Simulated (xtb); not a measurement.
## Run report: C2H4FSi (charge −1), geometry relaxation (part 1 of 5)

The run: geometry relaxation of C2H4FSi, charge −1. Method and program: GFN1-xTB (xtb 6.7.1 later snapshot).

The geometry is that of the parent species in another charge or spin state. The geometry comes from this level: GFN2-xTB.

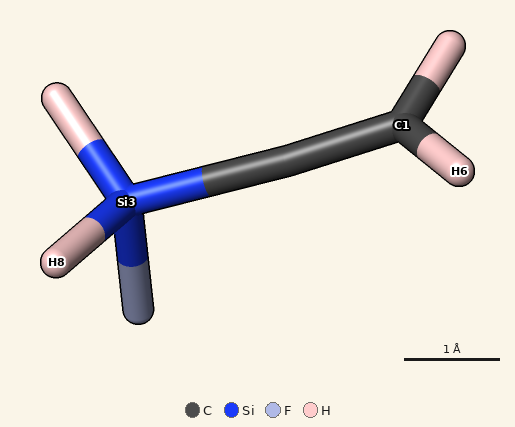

**Figure 1.** The input geometry (stick view, seen at a tilt; atoms are numbered from 1 in the order of the input). Bond lengths as drawn: C–C 1.29 Å, C–H 1.09 Å, C–Si 1.82 Å, F–Si 1.61 Å and H–Si 1.46 Å.

## Input file (input.sdf)
```

     RDKit          3D

  8  7  0  0  0  0  0  0  0  0999 V2000
   -1.6389    0.4722   -0.4666 C   0  0  0  0  0  0  0  0  0  0  0  0
   -0.4309    0.1328   -0.1754 C   0  0  0  0  0  0  0  0  0  0  0  0
    1.2736   -0.2718    0.3235 Si  0  0  0  0  0  4  0  0  0  0  0  0
    1.2379   -1.7890    0.8669 F   0  0  0  0  0  0  0  0  0  0  0  0
   -2.3142    0.9480    0.2413 H   0  0  0  0  0  0  0  0  0  0  0  0
   -2.0895    0.2952   -1.4399 H   0  0  0  0  0  0  0  0  0  0  0  0
    1.7630    0.5097    1.4550 H   0  0  0  0  0  0  0  0  0  0  0  0
    2.1989   -0.2971   -0.8048 H   0  0  0  0  0  0  0  0  0  0  0  0
  2  1  2  0
  3  2  1  0
  4  3  1  0
  5  1  1  0
  6  1  1  0
  7  3  1  0
  8  3  1  0
M  CHG  1   2  -1
M  END
$$$$
```

## File input.inp
```
$chrg -1
$spin 0
$end
```

Run as:
```bash
xtb input.sdf --ohess -I input.inp --gfn 1 > input.out 2> xtb.err
```

## What the program printed
```
* xtb version 6.7.1
   ID    Z sym.   atoms
    1    6 C      1, 2
    2   14 Si     3
    3    9 F      4
    4    1 H      5-8

           -------------------------------------------------
          |                Calculation Setup                |
           -------------------------------------------------

          program call               : xtb input.sdf --ohess -I input.inp --gfn 1
          coordinate file            : input.sdf
          omp threads                :                     1

########################################################################
[WARNING] Please study the warnings concerning your input carefully
-1- prog_main: Charge in sdf/mol input was overwritten
########################################################################

           -------------------------------------------------
          |                 G F N 1 - x T B                 |
           -------------------------------------------------

      * Hamiltonian:
        H0-scaling (s, p, d)           1.850000    2.250000    2.000000
        zeta-weighting                 0.000000
      * Dispersion:
        s8                             2.400000
        a1                             0.630000
        a2                             5.000000
        s9                             0.000000
      * Repulsion:
        kExp                           1.500000
        rExp                           1.000000
      * Coulomb:
        alpha                          2.000000
        third order                    atomic
        anisotropic                    false
      * Halogen bond correction:
        rad-scale                      1.300000
        damping                        0.440000

          ...................................................
          :                      SETUP                      :
          :.................................................:
          :  # basis functions                  30          :
          :  # atomic orbitals                  29          :
          :  # shells                           17          :
          :  # electrons                        24          :
          :  # halogen bonds                     0          :
          :  max. iterations                   250          :
          :  Hamiltonian                  GFN1-xTB          :
          :  restarted?                      false          :
          :  GBSA solvation                  false          :
          :  PC potential                    false          :
          :  electronic temp.          300.0000000     K    :
          :  accuracy                    1.0000000          :
          :  -> integral cutoff          0.2500000E+02      :
          :  -> integral neglect         0.1000000E-07      :
          :  -> SCF convergence          0.1000000E-05 Eh   :
          :  -> wf. convergence          0.2000000E-04 e    :
          :  Broyden damping             0.4000000          :
          :  net charge                         -1          :
          :  unpaired electrons                  0          :
          ...................................................

 iter      E             dE          RMSdq      gap      omega  full diag
   1    -13.6957706 -0.136958E+02  0.910E+00    2.31       0.0  T
   2    -13.7363147 -0.405441E-01  0.531E+00    2.12       1.0  T
   3    -13.7367913 -0.476616E-03  0.893E-01    2.09       1.0  T
   4    -13.7374888 -0.697498E-03  0.179E-01    2.07       1.0  T
   5    -13.7375661 -0.772376E-04  0.249E-02    2.09       1.4  T
   6    -13.7375721 -0.602709E-05  0.361E-03    2.09       9.8  T
   7    -13.7375721 -0.310420E-07  0.103E-03    2.09      34.2  T
   8    -13.7375721 -0.289870E-08  0.146E-04    2.09     242.7  T
   9    -13.7375721 -0.441425E-11  0.423E-05    2.09     835.9  T

   *** convergence criteria satisfied after 9 iterations ***

         #    Occupation            Energy/Eh            Energy/eV
      -------------------------------------------------------------
         1        2.0000           -0.6227695             -16.9464
       ...           ...                  ...                  ...
         6        2.0000           -0.3311464              -9.0110
         7        2.0000           -0.3165724              -8.6144
         8        2.0000           -0.3157755              -8.5927
         9        2.0000           -0.2629366              -7.1549
        10        2.0000           -0.2415400              -6.5726
        11        2.0000           -0.2090850              -5.6895
        12        2.0000           -0.1084302              -2.9505 (HOMO)
        13                         -0.0316776              -0.8620 (LUMO)
        14                          0.0701015               1.9076
        15                          0.0820829               2.2336
        16                          0.0898650               2.4454
        17                          0.1348901               3.6705
       ...                                ...                  ...
        29                          1.5737949              42.8251
      -------------------------------------------------------------
                  HL-Gap            0.0767526 Eh            2.0885 eV
             Fermi-level           -0.0700539 Eh           -1.9063 eV

 SCC (total)                   0 d,  0 h,  0 min,  0.004 sec
 SCC setup                      ...        0 min,  0.000 sec (  1.386%)
 Dispersion                     ...        0 min,  0.000 sec (  0.643%)
 classical contributions        ...        0 min,  0.000 sec (  0.136%)
 integral evaluation            ...        0 min,  0.001 sec ( 23.549%)
 iterations                     ...        0 min,  0.001 sec ( 33.710%)
 molecular gradient             ...        0 min,  0.002 sec ( 38.801%)
 printout                       ...        0 min,  0.000 sec (  1.549%)

         :::::::::::::::::::::::::::::::::::::::::::::::::::::
         ::                     SUMMARY                     ::
         :::::::::::::::::::::::::::::::::::::::::::::::::::::
         :: total energy             -13.596223514968 Eh    ::
         :: gradient norm              0.116119967523 Eh/a0 ::
         :: HOMO-LUMO gap              2.088545797963 eV    ::
         ::.................................................::
         :: SCC energy               -13.737572127717 Eh    ::
         :: -> electrostatic           0.130421767775 Eh    ::
         :: repulsion energy           0.143398302293 Eh    ::
         :: dispersion energy         -0.002049689544 Eh    ::
         :: halogen bond corr.         0.000000000000 Eh    ::
         :: add. restraining           0.000000000000 Eh    ::
         :: total charge              -1.000000000000 e     ::
         :::::::::::::::::::::::::::::::::::::::::::::::::::::

      -----------------------------------------------------------
     |                   =====================                   |
     |                        A N C O P T                        |
     |                   =====================                   |
     |               Approximate Normal Coordinate               |
     |                Rational Function Optimizer                |
      -----------------------------------------------------------

          ...................................................
          :                      SETUP                      :
          :.................................................:
          :   optimization level            normal          :
          :   max. optcycles                   200          :
          :   ANC micro-cycles                  20          :
          :   degrees of freedom                18          :
          :.................................................:
          :   RF solver                   davidson          :
          :   write xtbopt.log                true          :
          :   linear?                        false          :
          :   energy convergence         0.5000000E-05 Eh   :
          :   grad. convergence          0.1000000E-02 Eh/α :
          :   maximum RF displ.          1.0000000          :
          :   Hlow (freq-cutoff)         0.1000000E-01      :
          :   Hmax (freq-cutoff)         5.0000000          :
          :   S6 in model hess.         20.0000000          :
          ...................................................

generating ANC from exact Hessian ...
Using Lindh-Hessian (1995)
 Shifting diagonal of input Hessian by    9.7533412021831457E-003
 Lowest  eigenvalues of input Hessian
    0.000000    0.000000    0.000000    0.000000    0.000000    0.000000
    0.010000    0.010340    0.010461    0.023283    0.033705    0.052844
    0.058001    0.070622    0.087720    0.162094    0.258724    0.305285
 Highest eigenvalues
    0.473564    0.660623    0.840391    1.266690    1.596254    2.043011

........................................................................
.............................. CYCLE    1 ..............................
........................................................................

 iter      E             dE          RMSdq      gap      omega  full diag
   1    -13.7375721 -0.137376E+02  0.662E-06    2.09       0.0  T
   2    -13.7375721 -0.870415E-13  0.339E-06    2.09   10438.1  T
   3    -13.7375721 -0.355271E-14  0.128E-06    2.09   27653.3  T
     SCC iter.                  ...        0 min,  0.000 sec
     gradient                   ...        0 min,  0.001 sec
 * total energy  :   -13.5962235 Eh     change       -0.5362821E-11 Eh
   gradient norm :     0.1161198 Eh/α   predicted     0.0000000E+00 (-100.00%)
   displ. norm   :     0.2908298 α      lambda       -0.1376382E-01
   maximum displ.:     0.2509916 α      in ANC's #5, #15, #4, ...

........................................................................
.............................. CYCLE    2 ..............................
........................................................................

 iter      E             dE          RMSdq      gap      omega  full diag
   1    -13.7372430 -0.137372E+02  0.262E-01    1.99       0.0  T
   2    -13.7376248 -0.381788E-03  0.830E-02    2.01       1.0  T
   3    -13.7376365 -0.116534E-04  0.354E-02    2.02       1.0  T
   4    -13.7376387 -0.220043E-05  0.157E-02    2.01       2.3  T
   5    -13.7376387 -0.181223E-07  0.344E-03    2.01      10.3  T
   6    -13.7376387 -0.207310E-07  0.755E-04    2.01      46.9  T
   7    -13.7376387 -0.439803E-09  0.145E-04    2.01     243.7  T
   8    -13.7376387 -0.708233E-11  0.215E-05    2.01    1644.6  T
     SCC iter.                  ...        0 min,  0.001 sec
     gradient                   ...        0 min,  0.001 sec
 * total energy  :   -13.6044963 Eh     change       -0.8272738E-02 Eh
   gradient norm :     0.0240183 Eh/α   predicted    -0.7463993E-02 (  -9.78%)
   displ. norm   :     0.2381859 α      lambda       -0.1489283E-02
   maximum displ.:     0.1855692 α      in ANC's #1, #3, #2, ...

........................................................................
.............................. CYCLE    3 ..............................
........................................................................

 iter      E             dE          RMSdq      gap      omega  full diag
   1    -13.7340259 -0.137340E+02  0.131E-01    1.89       0.0  T
   2    -13.7340919 -0.660487E-04  0.383E-02    1.91       1.0  T
   3    -13.7340925 -0.540664E-06  0.192E-02    1.91       1.8  T
   4    -13.7340925 -0.120076E-07  0.218E-03    1.91      16.2  T
   5    -13.7340925 -0.291014E-07  0.122E-03    1.91      28.9  T
   6    -13.7340925 -0.290688E-08  0.209E-04    1.91     169.3  T
   7    -13.7340925 -0.183746E-10  0.659E-05    1.91     536.2  T
   8    -13.7340925 -0.847322E-12  0.470E-06    1.91    7521.7  T
     SCC iter.                  ...        0 min,  0.001 sec
     gradient                   ...        0 min,  0.001 sec
 * total energy  :   -13.6026893 Eh     change        0.1806951E-02 Eh
   gradient norm :     0.0271736 Eh/α   predicted    -0.7868881E-03 (-143.55%)
   displ. norm   :     0.2385844 α      lambda       -0.5250761E-02
   maximum displ.:     0.2107434 α      in ANC's #1, #3, #4, ...

........................................................................
.............................. CYCLE    4 ..............................
........................................................................

 iter      E             dE          RMSdq      gap      omega  full diag
   1    -13.7402634 -0.137403E+02  0.636E-02    1.98       0.0  T
   2    -13.7403064 -0.429800E-04  0.313E-02    1.97       1.1  T
   3    -13.7403090 -0.261446E-05  0.141E-02    1.98       2.5  T
   4    -13.7403090 -0.393070E-07  0.419E-03    1.98       8.4  T
   5    -13.7403090 -0.671185E-08  0.576E-04    1.98      61.4  T
   6    -13.7403090 -0.524677E-09  0.132E-04    1.98     268.8  T
   7    -13.7403090 -0.697931E-11  0.145E-05    1.98    2446.7  T
     SCC iter.                  ...        0 min,  0.001 sec
     gradient                   ...        0 min,  0.001 sec
 * total energy  :   -13.6046228 Eh     change       -0.1933485E-02 Eh
   gradient norm :     0.0280022 Eh/α   predicted    -0.2774822E-02 (  43.51%)
   displ. norm   :     0.0842209 α      lambda       -0.1482232E-02
   maximum displ.:     0.0421003 α      in ANC's #15, #5, #11, ...

........................................................................
.............................. CYCLE    5 ..............................
........................................................................

 iter      E             dE          RMSdq      gap      omega  full diag
   1    -13.7373313 -0.137373E+02  0.111E-01    2.02       0.0  T
   2    -13.7374332 -0.101891E-03  0.321E-02    2.01       1.1  T
   3    -13.7374359 -0.274126E-05  0.140E-02    2.01       2.5  T
   4    -13.7374363 -0.324269E-06  0.615E-03    2.01       5.7  T
   5    -13.7374363 -0.510970E-08  0.125E-03    2.01      28.2  T
   6    -13.7374363 -0.267255E-08  0.300E-04    2.01     117.7  T
   7    -13.7374363 -0.704965E-10  0.778E-05    2.01     454.6  T
   8    -13.7374363 -0.156142E-11  0.105E-05    2.01    3377.7  T
     SCC iter.                  ...        0 min,  0.001 sec
     gradient                   ...        0 min,  0.001 sec
 * total energy  :   -13.6048959 Eh     change       -0.2730762E-03 Eh
   gradient norm :     0.0183307 Eh/α   predicted    -0.7463717E-03 ( 173.32%)
   displ. norm   :     0.1037744 α      lambda       -0.5351950E-03
   maximum displ.:     0.0946425 α      in ANC's #2, #7, #3, ...
```

Timing: the xtb run behind this (8 atoms in its input) took 0.25 s of wall time on one thread of Arm Neoverse V2. The host was shared with other jobs.
